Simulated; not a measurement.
Consider CH4FInO.

```xyz
8

C    -0.4492    1.2542   -0.5483
F    -3.0249   -0.7360   -1.7598
In   -3.5771   -0.4052    0.2194
O    -1.8353    1.1677   -0.7445
H    -0.2593    1.8598    0.3501
H     0.0503    1.7497   -1.3994
H     0.0251    0.2662   -0.4011
H    -2.0548    0.5349   -1.4769
```

Geometry: PBE0-D3(BJ)/def2-SVP; core potentials replace the inner electrons of In.

Level of theory: isolated molecule in a Gaussian basis; Kohn-Sham density functional theory, functional PBE0.

### Predict the electron density and electron localisation function between the atoms.

C–O (1.40 Å): ρ is about 2.1 e/Å³ halfway, with its minimum of 1.8 e/Å³ about 0.5 Å from C; the ELF peaks at about 0.90 between the atoms: a polar covalent bond.
In–O (2.54 Å): the density is about 0.22 e/Å³ at the midpoint; the ELF is about 0.10 at the midpoint.

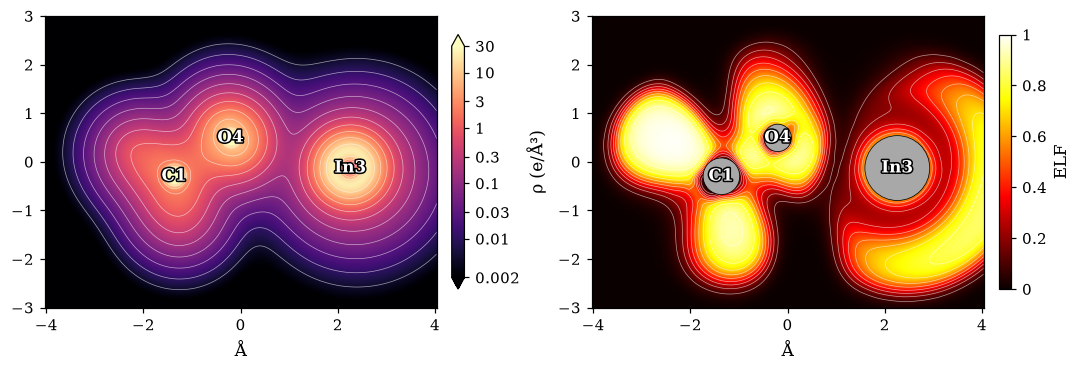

Computed electron density and electron localisation function on the plane of atoms C1, O4 and In3, in this order. Grey discs cover the atomic cores in the ELF map. 

Time and hardware: the run behind this (8 atoms in its input) took 13 s of wall time on one thread of Arm Neoverse V2. The command was `dft run input.yaml --threads 1 --pin off --max-ram 2610MiB --events-out events.jsonl --progress --plain --runs-dir runs`. The host was shared, and the program was a development build.
